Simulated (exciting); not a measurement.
# Electron–core-hole interaction in the Ti K spectrum of K2TiF6

Aim: the Ti K absorption edge of K2TiF6 with the electron–hole interaction treated explicitly, and what each term of the kernel does.

Program: exciting sodium. Level of theory: X-ray absorption, core-level Bethe-Salpeter equation, exchange and statically screened direct term, Tamm-Dancoff, all-electron LAPW+lo LDA. Results are calculated unless marked as measured.

**1. Starting point**

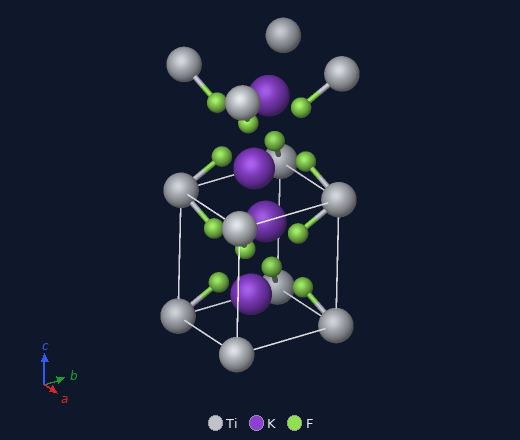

Start, viewed slightly off an axis; titanium light grey, potassium purple, fluorine green. 1×1×2 cells are drawn. Bonds to atoms that aren't drawn are left out. Some periodic images of atoms are drawn too.

As a file:

```
Ti K F
1.0
     5.71500    0.00000    0.00000
    -2.85750    4.94934    0.00000
     0.00000    0.00000    4.65600
Ti K F
1 2 6
Direct
  0.00000 0.00000 0.00000
  0.66667 0.33333 0.30000
  0.33333 0.66667 0.70000
  0.84400 0.68800 0.75600
  0.31200 0.15600 0.75600
  0.84400 0.15600 0.75600
  0.68800 0.84400 0.24400
  0.15600 0.31200 0.24400
  0.15600 0.84400 0.24400
```

Differences between curves are given as r.m.s. difference over r.m.s. height.

**2. Ground state**

The species files are the program's own, with muffin-tin radii set in the input.

File input.xml:

```
<input>
  <title>K2TiF6</title>
  <structure speciespath="." autormt="false" epslat="1.0e-5">
    <crystal>
      <basevect>10.7997848003 0.0000000000 0.0000000000</basevect>
      <basevect>-5.3998924001 9.3528879924 0.0000000000</basevect>
      <basevect>0.0000000000 0.0000000000 8.7985648346</basevect>
    </crystal>
    <species speciesfile="Ti.xml" rmt="2.037">
      <atom coord="0.0000000000 0.0000000000 0.0000000000"/>
    </species>
    <species speciesfile="K.xml" rmt="2.241">
      <atom coord="0.6666666667 0.3333333333 0.3000000000"/>
      <atom coord="0.3333333333 0.6666666667 0.7000000000"/>
    </species>
    <species speciesfile="F.xml" rmt="1.477">
      <atom coord="0.8440000000 0.6880000000 0.7560000000"/>
      <atom coord="0.3120000000 0.1560000000 0.7560000000"/>
      <atom coord="0.8440000000 0.1560000000 0.7560000000"/>
      <atom coord="0.6880000000 0.8440000000 0.2440000000"/>
      <atom coord="0.1560000000 0.3120000000 0.2440000000"/>
      <atom coord="0.1560000000 0.8440000000 0.2440000000"/>
    </species>
  </structure>
  <groundstate do="fromscratch" xctype="LDA_PW" ngridk="3 3 4" rgkmax="6.5" gmaxvr="14" nempty="8" swidth="0.001" maxscl="100" epsengy="1e-5"/>
</input>
```

The run is started by

```
OMP_NUM_THREADS=1 mpirun -n 4 exciting
```

Numbers of over 12 decimals in the logs are rounded to 6 here.

Output:

```text
EXCITING SODIUM started
********************************************************************************
* Ground-state run starting from atomic densities                              *
********************************************************************************
+ Starting initialization                                                      +
[... lattice and species ...]
 Spin treatment                             :    spin-unpolarised
 Number of Bravais lattice symmetries       :      24
[...]
+ Self-consistent loop stopped                                                 +
 STATE.OUT is written
********************************************************************************
* Groundstate module stopped                                                   *
********************************************************************************
 Total time spent (seconds)                 :       178.53
- CAUTION! Warnings have been written in file WARNING.OUT !                    -
| EXCITING SODIUM stopped                                                      =
[key lines of the parts left out:]
Total energy                               :     -2649.92389666
Fermi energy                               :         0.03888326
```

The job ended after 3 min (4 MPI ranks of Intel Xeon at 2.70GHz, shared host).

The warnings file holds hints only, no warning.

The mesh shows a gap of 4.48 eV. Core levels (Dirac, from the valence top):

| atom | level | energy (eV) |
| --- | --- | --- |
| Ti | 1s1/2 | -4848.1 |
| Ti | 2s1/2 | -529.0 |
| Ti | 2p1/2 | -441.2 |
| Ti | 2p3/2 | -435.5 |
| K | 1s1/2 | -3501.0 |
| K | 2s1/2 | -342.1 |
| K | 2p1/2 | -271.7 |
| K | 2p3/2 | -268.9 |
| F | 1s1/2 | -647.0 |

**3. A richer basis for the empty states**

Each species file gets more local orbitals, built from u and its energy derivative at 0.15 Ha and u at 0.9 Ha.

input.xml is that of step 2.

File SPECIES.xml, added lines:

```
<lo l="L">  <!-- L = 0, 1, 2 -->
  <wf matchingOrder="0" trialEnergy="0.1500" searchE="false"/>
  <wf matchingOrder="1" trialEnergy="0.1500" searchE="false"/>
  <wf matchingOrder="0" trialEnergy="0.9000" searchE="false"/>
</lo>
```

The run is started by

```
OMP_NUM_THREADS=1 mpirun -n 4 exciting
```

Output:

```text
EXCITING SODIUM started
********************************************************************************
* Ground-state run starting from atomic densities                              *
********************************************************************************
+ Starting initialization                                                      +
[... lattice and species ...]
 Spin treatment                             :    spin-unpolarised
 Number of Bravais lattice symmetries       :      24
[...]
+ Self-consistent loop stopped                                                 +
 STATE.OUT is written
********************************************************************************
* Groundstate module stopped                                                   *
********************************************************************************
 Total time spent (seconds)                 :       188.23
- CAUTION! Warnings have been written in file WARNING.OUT !                    -
| EXCITING SODIUM stopped                                                      =
[key lines of the parts left out:]
Total energy                               :     -2649.93008770
Fermi energy                               :         0.04002523
```

It took 3.1 min on 4 MPI ranks.

Against the first ground state the total energy moves by -19 meV an atom and the gap by 0.01 eV.

**4. Screening, kernels and BSE for Ti atom 1**

The absorber has 6 F at 1.92 Å (octahedral, site symmetry -3m).

Changes to input.xml since step 3:

```diff
@@ -24,3 +24,20 @@
   </structure>
-  <groundstate do="fromscratch" xctype="LDA_PW" ngridk="3 3 4" rgkmax="6.5" gmaxvr="14" nempty="8" swidth="0.001" maxscl="100" epsengy="1e-5"/>
+  <groundstate do="skip" xctype="LDA_PW" ngridk="3 3 4" rgkmax="6.5" gmaxvr="14" nempty="8" swidth="0.001" maxscl="100" epsengy="1e-5"/>
+  <xs xstype="BSE" ngridk="2 2 3" ngridq="2 2 3" vkloff="0.097 0.273 0.493" rgkmax="6.5" nempty="63" gqmax="3" lmaxapwwf="5" lmaxemat="2" broad="0.01727" tevout="true">
+    <energywindow intv="177.886 179.503" points="439"/>
+    <screening screentype="full" nempty="94"/>
+    <BSE xas="true" xasspecies="1" xasatom="1" xasedge="K" bsetype="singlet" nstlxas="1 59"/>
+    <qpointset>
+      <qpoint>0 0 0</qpoint>
+    </qpointset>
+    <plan>
+      <doonly task="xsgeneigvec"/>
+      <doonly task="writepmatxs"/>
+      <doonly task="scrgeneigvec"/>
+      <doonly task="scrwritepmat"/>
+      <doonly task="screen"/>
+      <doonly task="scrcoulint"/>
+      <doonly task="exccoulint"/>
+    </plan>
+  </xs>
 </input>
```

File input.xml for the last start (plan only):

```
  <plan>
    <doonly task="bse"/>
  </plan>
```

The run is started by

```
OMP_NUM_THREADS=1 mpirun -n 4 exciting
OMP_NUM_THREADS=4 exciting
```

Output:

```text
| EXCITING SODIUM started for task xsgeneigvec ( 301)                          =
One-shot GS runs for BSE calculations
One-shot GS runs for k+qmt/2 grids
Info(xsgeneigvec): Generating eigenvectors for Q-point      1
Info(xsgeneigvec): Generation of eigenvectors finished
| EXCITING SODIUM started for task writepmatxs ( 320)                          =
Info(writepmatxs): Momentum matrix elements finished
| EXCITING SODIUM started for task scrgeneigvec ( 401)                         =
One-shot GS runs for BSE calculations
One-shot GS runs for k+qmt/2 grids
[...]
Info(setup_bse_block): Setting up RR part of hamiltonian
Info(setup_bse_block): Singlet spin state
Info(bse): Diagonalizing RR Hamiltonian (TDA)
Info(bse): Invoking Lapack routine ZHEEVR
      1416 eigen solutions found in the interval:
         i1=       1 i2=    1416
Info(bse): Writing excition energies and oscillator strengths to text file.
Info(makespectrum_dist): Making spectrum using formula for coupling with time reversed AR basis.
Info(makespectrum_dist): Using formalism for vanishing momentum transfer.
Info(writederived): Writing quantities derived from the macroscopic dielectric function.
Info(bselauncher): Spectrum finished for iqmt=  1
Info(bselauncher): All done for BSE type singlet
```

Wall time 20 min (4 MPI ranks).

Wall time by task: xsgeneigvec 17 s, writepmatxs 11 s, scrgeneigvec 17 s, scrwritepmat 11 s, screen 2.9 min, scrcoulint 5.5 min, exccoulint 10 min, bse 3.5 s.

The Ti K spectrum of Ti atom 1 (energy from the Kohn–Sham onset, core level to the lowest empty state found on the meshes used, 4852.53 eV; the shifted mesh sets it, since it comes nearer the band minimum than the ground-state mesh; Im ε scaled to the maximum of the singlet run; cut below the end of the band set):

| E (eV) | isotropic | ε ⊥ c | ε ∥ c |
| --- | --- | --- | --- |
| 1.0 | 0.02 | 0.02 | 0.02 |
| 2.0 | 0.04 | 0.04 | 0.02 |
| 3.0 | 0.10 | 0.13 | 0.05 |
| 4.0 | 0.18 | 0.21 | 0.12 |
| 5.0 | 0.17 | 0.17 | 0.18 |
| 6.0 | 0.17 | 0.17 | 0.16 |
| 7.0 | 0.18 | 0.19 | 0.15 |
| 8.0 | 0.21 | 0.16 | 0.31 |
| 9.0 | 0.28 | 0.25 | 0.33 |
| 10.0 | 0.39 | 0.46 | 0.25 |
| 11.0 | 0.84 | 1.07 | 0.38 |
| 12.0 | 0.99 | 1.22 | 0.52 |
| 13.0 | 0.63 | 0.53 | 0.83 |
| 14.0 | 0.43 | 0.25 | 0.81 |
| 15.0 | 0.54 | 0.25 | 1.11 |
| 16.0 | 0.38 | 0.30 | 0.55 |
| 17.0 | 0.37 | 0.38 | 0.34 |
| 18.0 | 0.37 | 0.46 | 0.19 |
| 19.0 | 0.55 | 0.70 | 0.23 |
| 20.0 | 0.44 | 0.48 | 0.37 |
| 21.0 | 0.49 | 0.47 | 0.54 |
| 22.0 | 0.50 | 0.51 | 0.47 |
| 23.0 | 0.37 | 0.35 | 0.40 |
| 24.0 | 0.28 | 0.35 | 0.16 |

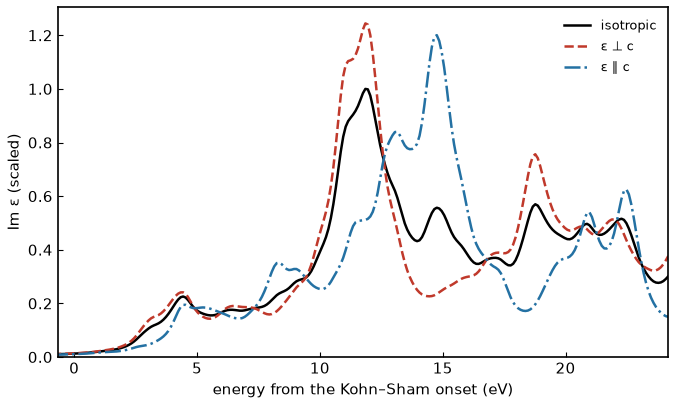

The Ti K edge of Ti atom 1.

Maxima (height): 4.4 eV (0.23), 11.9 eV (1.00), 14.8 eV (0.56), 17.2 eV (0.37), 18.8 eV (0.57), 20.9 eV (0.50) and 22.3 eV (0.52).

The Hamiltonian has 1416 rows. The lowest groups of eigenvalues and the brightest ones, on the scale above. Core spinors bring spin-forbidden partners, so dark means forbidden by spin or by symmetry, and the shifted mesh splits states that symmetry would keep together:

```csv
energy (eV),states within 10 meV,relative strength
-7.496,4,dark
-7.408,2,dark
-5.256,4,dark
-1.310,4,3.2e-4
-1.290,4,1.7e-4
-1.275,2,dark
2.804,2,0.12
10.971,2,0.94
10.987,2,1.00
11.747,2,0.60
12.025,2,0.98
14.683,2,0.53
15.029,2,0.51
18.725,2,0.46
```

**5. Independent particles**

Changes to input.xml since step 4:

```diff
@@ -28,3 +28,3 @@
     <screening screentype="full" nempty="94"/>
-    <BSE xas="true" xasspecies="1" xasatom="1" xasedge="K" bsetype="singlet" nstlxas="1 59"/>
+    <BSE xas="true" xasspecies="1" xasatom="1" xasedge="K" bsetype="IP" nstlxas="1 59"/>
     <qpointset>
@@ -33,9 +33,3 @@
     <plan>
-      <doonly task="xsgeneigvec"/>
-      <doonly task="writepmatxs"/>
-      <doonly task="scrgeneigvec"/>
-      <doonly task="scrwritepmat"/>
-      <doonly task="screen"/>
-      <doonly task="scrcoulint"/>
-      <doonly task="exccoulint"/>
+      <doonly task="bse"/>
     </plan>
```

The run is started by

```
OMP_NUM_THREADS=4 exciting
```

Output:

```text
| EXCITING SODIUM started for task bse ( 445)                                  =
Info(bselauncher): Init time:    1.100652
Info(bselauncher): Setting up and diagonalizing BSE Hamiltonian.
Info(bselauncher): Using momentum transfer vectors from list :   1 to  1
Info(bselauncher): Distributing qmt-points over   1 processes.
Info(bselauncher): BSE type: IP
Info(bselauncher): Momentum transfer list index: iqmt=  1
Info(bselauncher): Momentum transfer: vqmtl=   0.000   0.000   0.000
Info(bse): Inspecting occupations...
Info(setranges_modxs): Number of non-reduced k-points:       12
[...]
highest unoccupied state:  95
  Opening gap with a scissor of:      0.000/H      0.000/eV
Info(select_transitions): Number of participating transitions:    1416
Info(bse): Selecting transitions...
Info(bse):bsegap (eV):  4852.526462
Info(bse): IP requested, nothing much to do
Info(bse): Writing excition energies and oscillator strengths to text file.
Info(makespectrum_dist): Making spectrum using formula for coupling with time reversed AR basis.
Info(makespectrum_dist): Using formalism for vanishing momentum transfer.
Info(writederived): Writing quantities derived from the macroscopic dielectric function.
Info(bselauncher): Spectrum finished for iqmt=  1
Info(bselauncher): All done for BSE type IP
```

Run time: 3 s. Hardware: 4 threads.

Maxima (height): 14.5 eV (0.96), 17.4 eV (0.60), 21.0 eV (0.67), 22.3 eV (0.54) and 24.0 eV (0.74). Against the singlet run the r.m.s. difference is 62 %. Moving the earlier curve by +2.6 eV leaves 23 %. The highest maximum lies at 14.5 eV (0.96), against 11.9 eV (1.00).

**6. Exchange alone**

Changes to input.xml since step 5:

```diff
@@ -28,3 +28,3 @@
     <screening screentype="full" nempty="94"/>
-    <BSE xas="true" xasspecies="1" xasatom="1" xasedge="K" bsetype="IP" nstlxas="1 59"/>
+    <BSE xas="true" xasspecies="1" xasatom="1" xasedge="K" bsetype="RPA" nstlxas="1 59"/>
     <qpointset>
```

The run is started by

```
OMP_NUM_THREADS=4 exciting
```

Output:

```text
| EXCITING SODIUM started for task bse ( 445)                                  =
Info(bselauncher): Init time:    1.158249
Info(bselauncher): Setting up and diagonalizing BSE Hamiltonian.
Info(bselauncher): Using momentum transfer vectors from list :   1 to  1
Info(bselauncher): Distributing qmt-points over   1 processes.
Info(bselauncher): BSE type: RPA
Info(bselauncher): Momentum transfer list index: iqmt=  1
Info(bselauncher): Momentum transfer: vqmtl=   0.000   0.000   0.000
Info(bse): Inspecting occupations...
Info(setranges_modxs): Number of non-reduced k-points:       12
[...]
Info(setup_bse_block): Setting up RR part of hamiltonian
Info(setup_bse_block): Using RPA approximation
Info(bse): Diagonalizing RR Hamiltonian (TDA)
Info(bse): Invoking Lapack routine ZHEEVR
      1416 eigen solutions found in the interval:
         i1=       1 i2=    1416
Info(bse): Writing excition energies and oscillator strengths to text file.
Info(makespectrum_dist): Making spectrum using formula for coupling with time reversed AR basis.
Info(makespectrum_dist): Using formalism for vanishing momentum transfer.
Info(writederived): Writing quantities derived from the macroscopic dielectric function.
Info(bselauncher): Spectrum finished for iqmt=  1
Info(bselauncher): All done for BSE type RPA
```

Wall time 6 s (4 threads).

Maxima (height): 14.5 eV (0.96), 17.4 eV (0.60), 21.0 eV (0.67), 22.3 eV (0.54) and 24.0 eV (0.74). The spectrum is that of the independent-particle run within 1 %.

**7. Direct term alone**

Changes to input.xml since step 6:

```diff
@@ -28,3 +28,3 @@
     <screening screentype="full" nempty="94"/>
-    <BSE xas="true" xasspecies="1" xasatom="1" xasedge="K" bsetype="RPA" nstlxas="1 59"/>
+    <BSE xas="true" xasspecies="1" xasatom="1" xasedge="K" bsetype="triplet" nstlxas="1 59"/>
     <qpointset>
```

The run is started by

```
OMP_NUM_THREADS=4 exciting
```

Output:

```text
| EXCITING SODIUM started for task bse ( 445)                                  =
Info(bselauncher): Init time:    1.032685
Info(bselauncher): Setting up and diagonalizing BSE Hamiltonian.
Info(bselauncher): Using momentum transfer vectors from list :   1 to  1
Info(bselauncher): Distributing qmt-points over   1 processes.
Info(bselauncher): BSE type: triplet
Info(bselauncher): Momentum transfer list index: iqmt=  1
Info(bselauncher): Momentum transfer: vqmtl=   0.000   0.000   0.000
Info(bse): Inspecting occupations...
[...]
Info(setup_bse_block): Setting up RR part of hamiltonian
Info(setup_bse_block): Triplet spin state
Info(bse): Diagonalizing RR Hamiltonian (TDA)
Info(bse): Invoking Lapack routine ZHEEVR
      1416 eigen solutions found in the interval:
         i1=       1 i2=    1416
Info(bse): Writing excition energies and oscillator strengths to text file.
Info(makespectrum_dist): Making spectrum using formula for coupling with time reversed AR basis.
Info(makespectrum_dist): Using formalism for vanishing momentum transfer.
Info(writederived): Writing quantities derived from the macroscopic dielectric function.
Info(bselauncher): Spectrum finished for iqmt=  1
Info(bselauncher): All done for BSE type triplet
```

The job ended after 4.5 s (4 threads).

Maxima (height): 11.9 eV (1.00), 14.8 eV (0.56), 18.8 eV (0.57), 20.9 eV (0.50) and 22.3 eV (0.52); 2 lower ones aren't listed. The spectrum is that of the singlet run within 1 %.

**8. Broadening**

Changed against the first singlet run: half width (eV) from 0.47 to 1.41.

Changes to input.xml since step 7:

```diff
@@ -25,6 +25,6 @@
   <groundstate do="skip" xctype="LDA_PW" ngridk="3 3 4" rgkmax="6.5" gmaxvr="14" nempty="8" swidth="0.001" maxscl="100" epsengy="1e-5"/>
-  <xs xstype="BSE" ngridk="2 2 3" ngridq="2 2 3" vkloff="0.097 0.273 0.493" rgkmax="6.5" nempty="63" gqmax="3" lmaxapwwf="5" lmaxemat="2" broad="0.01727" tevout="true">
+  <xs xstype="BSE" ngridk="2 2 3" ngridq="2 2 3" vkloff="0.097 0.273 0.493" rgkmax="6.5" nempty="63" gqmax="3" lmaxapwwf="5" lmaxemat="2" broad="0.05182" tevout="true">
     <energywindow intv="177.886 179.503" points="439"/>
     <screening screentype="full" nempty="94"/>
-    <BSE xas="true" xasspecies="1" xasatom="1" xasedge="K" bsetype="triplet" nstlxas="1 59"/>
+    <BSE xas="true" xasspecies="1" xasatom="1" xasedge="K" bsetype="singlet" nstlxas="1 59"/>
     <qpointset>
```

The run is started by

```
OMP_NUM_THREADS=4 exciting
```

Output:

```text
| EXCITING SODIUM started for task bse ( 445)                                  =
Info(bselauncher): Init time:    1.010385
Info(bselauncher): Setting up and diagonalizing BSE Hamiltonian.
Info(bselauncher): Using momentum transfer vectors from list :   1 to  1
Info(bselauncher): Distributing qmt-points over   1 processes.
Info(bselauncher): BSE type: singlet
Info(bselauncher): Momentum transfer list index: iqmt=  1
Info(bselauncher): Momentum transfer: vqmtl=   0.000   0.000   0.000
Info(bse): Inspecting occupations...
[...]
Info(setup_bse_block): Setting up RR part of hamiltonian
Info(setup_bse_block): Singlet spin state
Info(bse): Diagonalizing RR Hamiltonian (TDA)
Info(bse): Invoking Lapack routine ZHEEVR
      1416 eigen solutions found in the interval:
         i1=       1 i2=    1416
Info(bse): Writing excition energies and oscillator strengths to text file.
Info(makespectrum_dist): Making spectrum using formula for coupling with time reversed AR basis.
Info(makespectrum_dist): Using formalism for vanishing momentum transfer.
Info(writederived): Writing quantities derived from the macroscopic dielectric function.
Info(bselauncher): Spectrum finished for iqmt=  1
Info(bselauncher): All done for BSE type singlet
```

Wall time 4.5 s (4 threads).

Against the singlet run the r.m.s. difference is 21 %. The highest maximum lies at 11.9 eV (0.65), against 11.9 eV (1.00). Only the width of each line changes; the area stays. A table step wider than the lines misses their tops.

| E (eV) | first run | this run |
| --- | --- | --- |
| -3.0 | 0.01 | 0.02 |
| -2.0 | 0.01 | 0.02 |
| -1.0 | 0.01 | 0.03 |
| 0.0 | 0.01 | 0.04 |
| 1.0 | 0.02 | 0.05 |
| 2.0 | 0.04 | 0.07 |
| 3.0 | 0.10 | 0.11 |
| 4.0 | 0.18 | 0.15 |
| 5.0 | 0.17 | 0.18 |
| 6.0 | 0.17 | 0.19 |
| 7.0 | 0.18 | 0.21 |
| 8.0 | 0.21 | 0.25 |
| 9.0 | 0.28 | 0.32 |
| 10.0 | 0.39 | 0.43 |
| 11.0 | 0.84 | 0.59 |
| 12.0 | 0.99 | 0.65 |
| 13.0 | 0.63 | 0.57 |
| 14.0 | 0.43 | 0.49 |
| 15.0 | 0.54 | 0.46 |
| 16.0 | 0.38 | 0.41 |
| 17.0 | 0.37 | 0.39 |
| 18.0 | 0.37 | 0.41 |
| 19.0 | 0.55 | 0.44 |
| 20.0 | 0.44 | 0.43 |
| 21.0 | 0.49 | 0.42 |
| 22.0 | 0.50 | 0.40 |
| 23.0 | 0.37 | 0.35 |
| 24.0 | 0.28 | 0.29 |

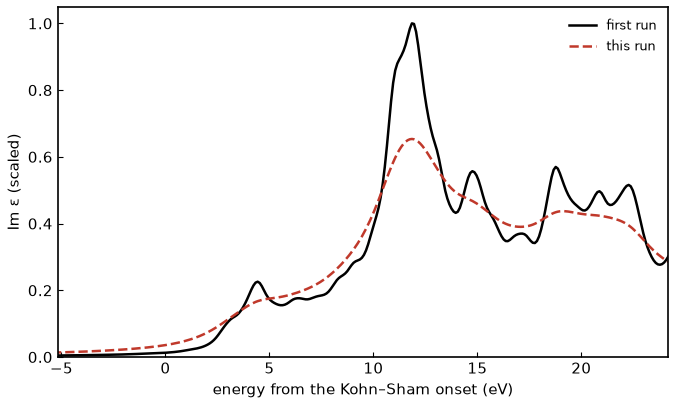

This run beside the first singlet run.

(Continued in part 2 of 2.)

[Banner, clock and machine lines of the logs are left out without a mark of their own.]

[Logs are printed without paths, hosts, clocks, repeated set-up lines and the standing remarks that a program may print on its own settings, such as how far it seeks lower states.]

[Hosts, paths, dates, database ids (printed as entryN), source tags and the programs' standing remarks are cut or masked in the printed files.]
